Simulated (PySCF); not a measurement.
## Electronic structure of C$_{6}$H$_{20}$N$_{4}$Ti in real space

Input file:

```
{"job": {"kind": "uv", "xc": "wB97X-D", "basis": "def2-SVPD", "ip": false, "nstates": 15}, "charge": 0, "multiplicity": 1}
Ti    -0.027247    -0.086268     0.567700
N     -0.154084    -0.294318     2.455492
H      0.470719     0.089615     3.159821
H     -0.832512    -0.901163     2.909561
N      1.757416     0.020595    -0.046077
C      2.502236     1.070590     0.592343
C      2.500405    -0.756577    -0.991573
H      3.351436     0.687927     1.195103
H      1.851273     1.647518     1.275430
H      2.916694     1.795243    -0.138801
H      1.861923    -1.536043    -1.433078
H      2.891380    -0.134317    -1.823355
H      3.376965    -1.256039    -0.529162
N     -0.922732     1.490237     0.007026
C     -2.013106     2.076595     0.738304
C     -0.556200     2.230791    -1.169197
H     -1.799967     3.127485     1.025660
H     -2.200505     1.511961     1.663438
H     -2.951760     2.091996     0.146584
H      0.306276     1.762618    -1.667184
H     -1.385661     2.278690    -1.904791
H     -0.282268     3.280134    -0.931374
N     -0.892952    -1.531179    -0.268641
C     -0.405791    -2.825426     0.130320
C     -1.958093    -1.563206    -1.227909
H     -1.204098    -3.453679     0.576225
H      0.386968    -2.721931     0.891893
H      0.022955    -3.394742    -0.719705
H     -2.281046    -0.540407    -1.468743
H     -1.650269    -2.057235    -2.172215
H     -2.839784    -2.120207    -0.849624
```

Launched as:

```sh
OMP_NUM_THREADS=2 python probes_run.py task.json out
```

Geometry: PBE0-D3(BJ)/def2-SVP.

Method: wB97X-D/def2-SVPD, SCF density, gas phase (PySCF 2.14.0).

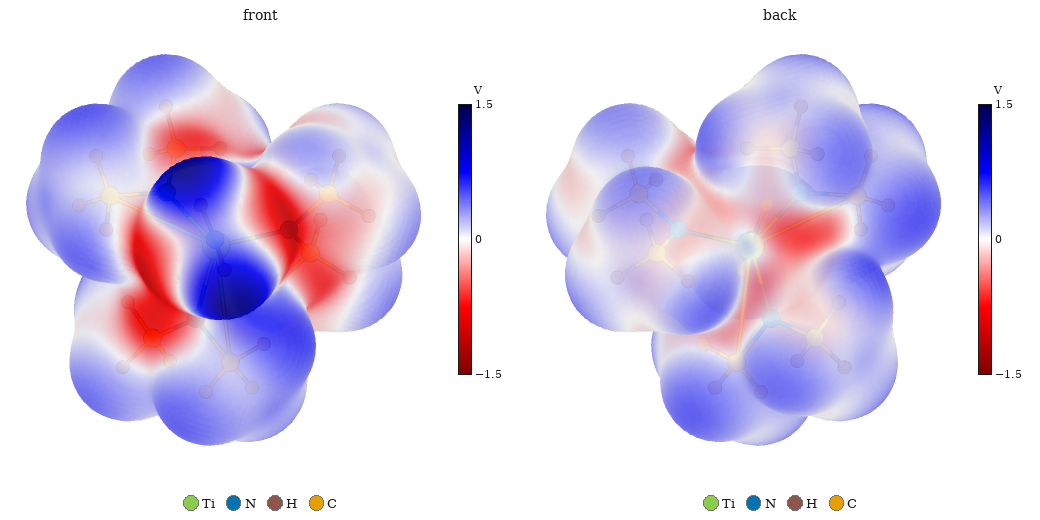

Figure 1. The electrostatic potential painted on the density surface at 0.002 e/bohr³, seen from the front and from behind; the colour scale runs from red (negative) to blue (positive).

Q: Where is the surface potential most negative and most positive?

A: The most negative region (about −1.0 V) lies over N2, the most positive (about +1.2 V) over H3 and H4. N2 is a likely acceptor of a hydrogen bond.

Q: What dipole moment does the calculation give?

A: Its dipole moment is 0.42 D.

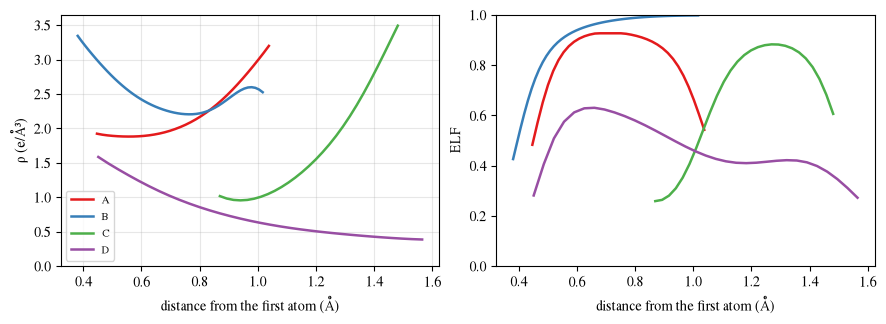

Figure 2. Total electron density and ELF along straight lines between neighbouring atoms. The curves leave out the atomic cores.

Q: Which curve belongs to which contact (C–N, C–Ti, N–H and Ti–N)? The first atom named is at distance zero.

A: Curve A: C–N (1.43 Å): the density is about 2 e/Å³ at the midpoint; the ELF peaks at about 0.95 between the atoms; a covalent bond. Curve B: N–H (1.02 Å): ρ at the midpoint is about 2.7 e/Å³; the ELF climbs to about 1 towards the hydrogen, as it does in any bond to H: a covalent bond by its length. Curve C: Ti–N (1.88 Å): ρ at the midpoint is about 0.96 e/Å³; the ELF peaks at about 0.90 in the valence shell of N, 0.6 Å from its nucleus, and is about 0.30 at the midpoint. Curve D: C–Ti (2.78 Å): ρ at the midpoint is about 0.43 e/Å³; the ELF is about 0.40 at the midpoint.

Cost: the TDDFT wB97X-D/def2-SVPD run behind this (31 atoms in its input) took 2 min of wall time on 2 threads of AMD EPYC 9R45, with a peak memory of 3.5 GiB. The host was shared with other jobs.
